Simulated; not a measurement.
## Single-point calculation of SnO

SnO (F-43m, 2 atoms in the cell), computed with DFT, PBEsol, plane waves, PAW, no spin polarisation.

The structure was built on a prototype by a generator. The run did not end well. The geometry comes from this level: r2SCAN.

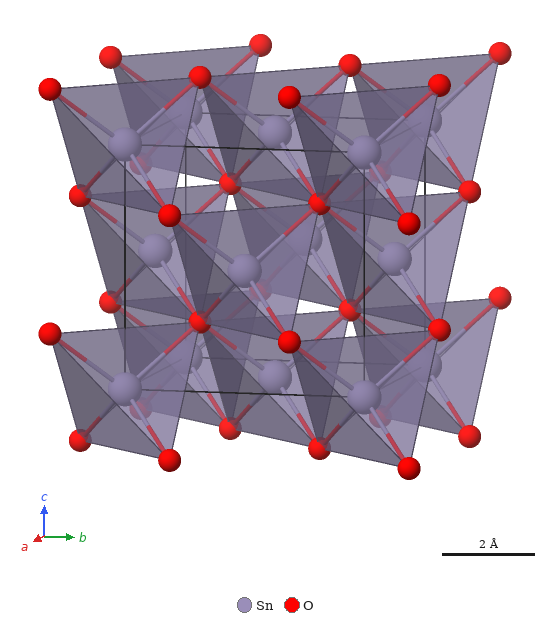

The input geometry (polyhedral view of the cell 4 times as large as that of the calculation, set on its symmetry axes, seen slightly off an axis; polyhedra are completed across the faces of the cell).

**Input**
```yaml
crystal:
  lattice:
    - [0.0, 2.7082147176, 2.7082147176]
    - [2.7082147176, 0.0, 2.7082147176]
    - [2.7082147176, 2.7082147176, 0.0]
  atoms:
    - { symbol: Sn, position: [0.0, 0.0, 0.0] }
    - { symbol: O, position: [0.25, 0.25, 0.25] }
kpoints:
  mp_grid: { grid: [6, 6, 6] }
hamiltonian:
  xc: pbesol
scf:
  occupations: { method: fermi_dirac, width: 0.02 }
  n_extra_bands: 4
  max_iter: 3
output:
  forces: true
  stress: true
  eigenvalues: true
```

Run on 4 threads of Arm Neoverse N1, 98 GiB of memory available, shared host.

Command:
```bash
dft run input.yaml --threads 4 --pin off --max-ram 3686MiB --backend cpu --events-out ev --progress --plain --runs-dir out
```

**Output**
```
scf.n_extra_bands = 4 over 10 filled bands (N_el = 20.0): the run solves 14 bands
Engine: dft, aarch64-unknown-linux-gnu
Pseudopotentials: kind: paw
Pseudopotential: Sn, paw, valence charge 14, recommended cutoff 420 eV (normal), Sn.paw
Pseudopotential: O, paw, valence charge 6, recommended cutoff 420 eV (normal), O.paw
Functional definition: PBEsol
  exchange = pbesol_x
  correlation = pbesol_c
Crystal: 2 atoms, lattice volume = 39.726 Å³
Basis set: ecut = 420 eV, 749 PW (Γ), exchange–correlation on 54×54×54 points (8 copies of the dense FFT grid, shifted against one another)
Bands: 14, of which v1, the nominal top of the filled ones, is band 10 counted from 1 (9 counted from 0)
Symmetry: 24 space group operations
Space group: F-43m (ITA 216), of the structure as read, at distance tolerance 3.4e-5 Å
k-points: 16 of 216 (time reversal used)
Non-local potential: Sn, projectors of the file, l = 0: 2, l = 1: 2, l = 2: 2, l = 3: 2
Non-local potential: O, projectors of the file, l = 0: 2, l = 1: 2, l = 2: 1
PAW form: soft (Blöchl's): semilocal exchange-correlation on the pseudo side does not see the compensation charge
PAW frozen core: Sn, regenerated for the run's functional, and the local potential with it (the file was generated under x = pbe(κ = 0.804, μ = 0.2195149727645171), c = pbe(β = 0.06672455060314922))
PAW frozen core: O, regenerated for the run's functional, and the local potential with it (the file was generated under x = pbe(κ = 0.804, μ = 0.2195149727645171), c = pbe(β = 0.06672455060314922))
PAW one-centre angular grid: Sn, 590 points (default); XC on 64 Gauss nodes
PAW one-centre angular grid: O, 110 points (default); XC on 64 Gauss nodes
Initial density: superposition of atomic densities (neutral atoms: chi_scale 0, normalization atom), corrected by the library's trained network
Initial wavefunctions: pseudopotential atomic-orbital guess
Functional: x = pbesol(κ = 0.804, μ = 0.12345679012345678), c = pbesol(β = 0.046)
SCF iter   1: F=—  HF=-6509.734877 eV  |F-HF|=—  |Δ(HF+E_count)|=         —  Δρ=2.07e-2  dr2=1.78e-1  ethr=1.77e-3  ⟨swp⟩=4.4  Hψ=2439  notcnv=0
preconditioner: auto → LDOS  [insulator: Δε(μ)=0.325 eV  Ē_g=18.850 eV  σ=0.020 eV  W_gap=0.75  n_scr=14 (ndim 8)  ℏωp=26.3 eV  f_vac=0.025  D(μ)=1.04/eV (n_scr^D=8)  ε∞_Penn≈3.0  β→1.0]
SCF iter   2: F=—  HF=-6509.707056 eV  |F-HF|=—  |Δ(HF+E_count)|=   2.78e-2  Δρ=6.13e-3  dr2=1.23e-2  ethr=8.92e-4  ⟨swp⟩=3.6  Hψ=1458  notcnv=0
SCF iter   3: F=—  HF=-6509.701224 eV  |F-HF|=—  |Δ(HF+E_count)|=   5.83e-3  Δρ=2.78e-3  dr2=1.92e-3  ethr=6.14e-5  ⟨swp⟩=3.0  Hψ=1468  notcnv=0
Error: did not converge after 3 iterations: dr2 = 1.92e-3 (threshold 1.00e-7), under the density mixer `msr1`, which `scf.mixing.algorithm: auto` chose by the deck's other keys (type `scf.mixing.algorithm: msr1` to keep it); raise `scf.max_iter`, which need not help a stalled SCF, or adjust the mixing (`scf.mixing`) or, under a smearing, its width (`scf.occupations.width`, in either direction: another width is another result); this SCF holds its density and magnetisation to the symmetry operations that it keeps, and cannot end on a state that breaks one of them: if the state sought breaks one, re-run with `crystal.symmetry.detect: false`, without `crystal.symmetry.time_reversal: true`, on a non-collinear deck whose state breaks time reversal, with `crystal.symmetry.time_reversal: false` beside it (there exact exchange or a DFT+U term alone can polarise the run; a magnetic state wants starting moments), where the deck allows it (that run may end on another state, and need not converge either); this run sums exchange and correlation on more points than the dense box has (`basis.xc_grid`), where a deck that converges on the dense box may not converge: try another level (where the key is left out runs that use forces, runs that use the stress, dielectric runs by a finite field, finite-displacement phonons, runs of phonons.displacement_patterns under a GGA or a meta-GGA, phonons by method: dfpt, dielectric runs by the response, runs on support functions, runs on PAW files under a meta-GGA or a hybrid on one, runs at kind: all_electron or under a hybrid on a GGA, runs under a text's formulas of a gradient, and runs on PAW files that evaluate rPW86 or Becke's exchange or LYP's correlation can take a finer level, which can go by the root key accuracy; a number is taken as typed), or, where it is served, `1`, the dense box, on which forces and the stress change with where the atoms sit on the grid; a lower level also moves a field's Born charges, by the response (dielectric, § Limitations, in the input reference) or by a finite field; under a meta-GGA, try another mixer (`scf.mixing.algorithm: anderson` or `broyden`); mind that the stability of the state on which such a run converges can go unchecked at the default of `scf.lower_state_search`; see `basis.xc_grid`, Limitations — the other mixer that `auto` picks from is left to try (`scf.mixing.algorithm: broyden`); it can need more iterations, either can converge an SCF that the other leaves open, and the two can end on different states; the input reference at `scf.mixing.algorithm` says more, and from which start to try it
```

**What the run reported**

```tsv
quantity	value
outcome	not converged
space group (tolerance 0.01 Å)	F-43m (216)
wall time	0.79 s (CPU time 2.1 s)
peak memory	0.27 GiB
```

Some settings of this run were drawn to be unusual or wrong. The run did not converge. Its last values are not results.
